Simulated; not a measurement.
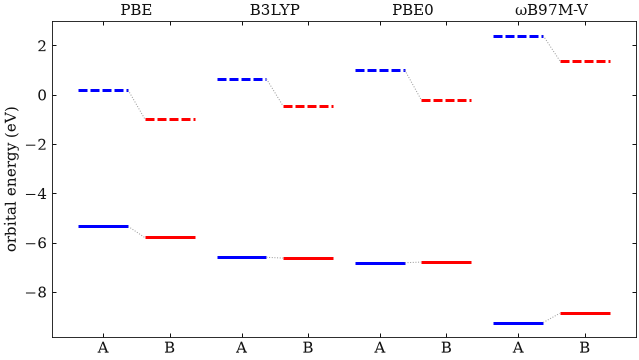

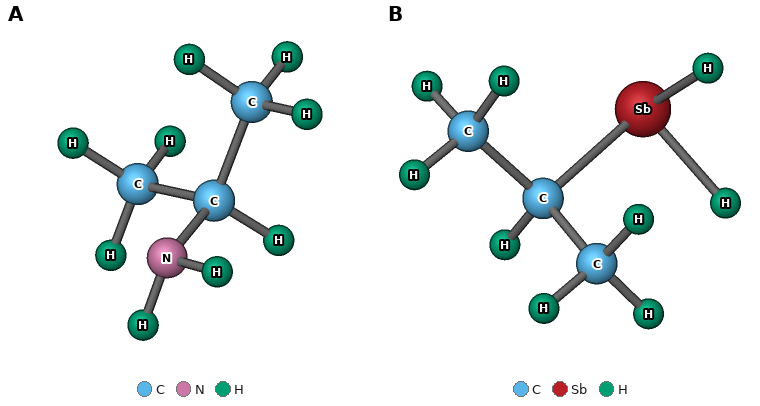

One change: A, C₃H₉N (SMILES CC(C)N), becomes B, C₃H₉Sb (SMILES C[CH](C)[SbH2]). NH₂ on C is replaced by SbH₂. HOMO (solid) and LUMO (dashed) computed in def2-TZVPP at PBE0-D4/def2-TZVP geometries, both minima by their frequencies, gas phase. Empty levels above zero depend strongly on the basis.

Q: What does the change do to HOMO and LUMO?

A: PBE: the HOMO falls by 0.45 eV, the LUMO falls by 1.17 eV, and the separation goes from 5.53 to 4.82 eV. B3LYP: the HOMO falls by 0.03 eV, the LUMO falls by 1.10 eV, and the separation goes from 7.24 to 6.18 eV. PBE0: the HOMO rises by 0.03 eV, the LUMO falls by 1.22 eV, and the separation goes from 7.82 to 6.57 eV. ωB97M-V: the HOMO rises by 0.38 eV, the LUMO falls by 1.02 eV, and the separation goes from 11.65 to 10.25 eV.

Q: Do the functionals agree on the effect?

A: Not on every direction; the HOMO shift lies between −0.45 and 0.38 eV and the LUMO shift between −1.22 and −1.02 eV, while the separations themselves differ by up to 6.1 eV between functionals.

Known limits of this run: core potentials past krypton; spin-orbit coupling is left out, and with Sb it can shift these values.
